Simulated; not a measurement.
# CH5BFN: atomisation energy in Python

How much energy holds CH5BFN together? Wanted for CH5BFN: an atomisation energy.

Computed with an electronic-structure code through its Python package. Level of theory: MP2/def2-SVP.

## Step 1: The system

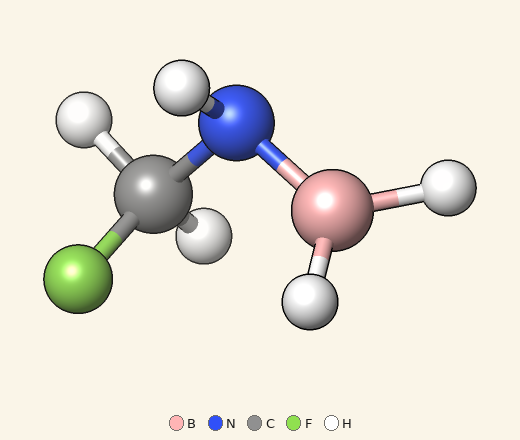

The starting structure, viewed from a chosen angle; boron pink, nitrogen blue, carbon grey, fluorine green, hydrogen white.

The script holds or builds the structure itself.

## Step 2: Script

Input file tae_ch5bfn.py:

```python
from collections import Counter

import dft


def energy(molecule, charge=0, unpaired=0):
    calc = molecule.calculation().basis(gaussian="def2-SVP").correlation("MP2")
    if charge:
        calc = calc.charge(charge)
    if unpaired:
        calc = calc.spin("collinear", total=unpaired)
    return calc.run(threads=1).report["free_energy_ev"]


def main() -> None:
    geometry_ang = [
        ("B", [-0.4093, 1.0481, -0.6972]),
        ("N", [0.3401, 0.5072, 0.4541]),
        ("C", [0.0429, -0.9206, 0.5812]),
        ("F", [0.6213, -1.6127, -0.5081]),
        ("H", [-0.2883, 0.6895, -1.8279]),
        ("H", [-1.2256, 1.9847, -0.5147]),
        ("H", [1.3842, 0.6345, 0.2322]),
        ("H", [-0.9745, -1.0948, 0.7193]),
        ("H", [0.5977, -1.2822, 1.5439]),
    ]
    molecule = dft.Crystal.molecule()
    for symbol, xyz in geometry_ang:
        molecule = molecule.atom(symbol, xyz)

    unpaired = {"B": 1, "N": 3, "C": 2, "F": 1, "H": 1}
    counts = Counter(site.symbol for site in molecule.cartesian_sites)
    atom_energy = {s: energy(dft.Crystal.molecule().atom(s, (0, 0, 0)), 0, unpaired[s]) for s in counts}
    whole = energy(molecule, 0, 0)
    for s, e in atom_energy.items():
        print(f"{s:2s} x{counts[s]}  {e:14.5f} eV")
    print(f"CH5BFN: {whole:.5f} eV")
    split = sum(counts[s] * e for s, e in atom_energy.items()) - whole
    print(f"atomisation energy (no zero-point term): {split:.3f} eV, {split / sum(counts.values()):.3f} eV an atom")


if __name__ == "__main__":
    main()
```

## Step 3: The calls as engine input

The engine receives this input (first run):

```yaml
crystal:
  periodic: [false, false, false]
  atoms:
    - { symbol: B, position_ang: [0.0, 0.0, 0.0] }
basis:
  gaussian:
    orbitals: def2-SVP
magnetization:
  spin_polarized: true
  initial_magnetization: 1.0
correlation:
  method: mp2
```

## Step 4: The run

Command:

```
$ python tae_ch5bfn.py
```

Output:

```text
B  x1      -667.67019 eV
N  x1     -1480.46595 eV
C  x1     -1025.74186 eV
F  x1     -2705.42218 eV
H  x5       -13.58606 eV
CH5BFN: -5978.90042 eV
atomisation energy (no zero-point term): 31.670 eV, 3.519 eV an atom
```

Wall time 1.4 s (1 thread of Arm Neoverse V1, shared host); peak memory 0.18 GiB.

## Step 5: What changed from run to run

The engine's inputs for some of the other runs:

Run 2, against run 1:

```diff
@@ -4 +4 @@
-    - { symbol: B, position_ang: [0.0, 0.0, 0.0] }
+    - { symbol: "N", position_ang: [0.0, 0.0, 0.0] }
@@ -10 +10 @@
-  initial_magnetization: 1.0
+  initial_magnetization: 3.0
```

Run 3, against run 1:

```diff
@@ -4 +4 @@
-    - { symbol: B, position_ang: [0.0, 0.0, 0.0] }
+    - { symbol: C, position_ang: [0.0, 0.0, 0.0] }
@@ -10 +10 @@
-  initial_magnetization: 1.0
+  initial_magnetization: 2.0
```

Run 4, against run 1:

```diff
@@ -4 +4 @@
-    - { symbol: B, position_ang: [0.0, 0.0, 0.0] }
+    - { symbol: F, position_ang: [0.0, 0.0, 0.0] }
```

## Step 6: What each run gave

The 6 runs, in the order started:

| run | system | unpaired or total moment | energy (eV) | <S²> | iterations in all | CPU time (s) |
| --- | --- | --- | --- | --- | --- | --- |
| 1 | B | 1 | -667.6702 | 0.76 | 42 | 0.05 |
| 2 | N | 3 | -1480.4659 | 3.76 | 11 | 0.02 |
| 3 | C | 2 | -1025.7419 | 2.01 | 30 | 0.04 |
| 4 | F | 1 | -2705.4222 | 0.75 | 28 | 0.04 |
| 5 | H | 1 | -13.5861 | 0.75 | 8 | 0.01 |
| 6 | CH5BFN | not set | -5978.9004 | 0.00 | 12 | 0.8 |

Totals carry meaning only in balanced differences at one level of theory.

## Step 7: What came out

| quantity | value |
| --- | --- |
| atomisation energy, no zero point | 31.670 eV |
| runs compared | 6 |

What this shows: Zero-point motion and spin-orbit terms of the atoms are left out, and both would lower it. 31.670 eV from the electronic energies, without the zero-point term. Caveats:
- The geometry is a force-field or estimated start, not a minimum of this method, and the basis set is short of its limit. All parts are taken at fixed geometry, without zero-point energy.
- In double-zeta sets correlated atomisation energies come out some 10 to 15 % low.
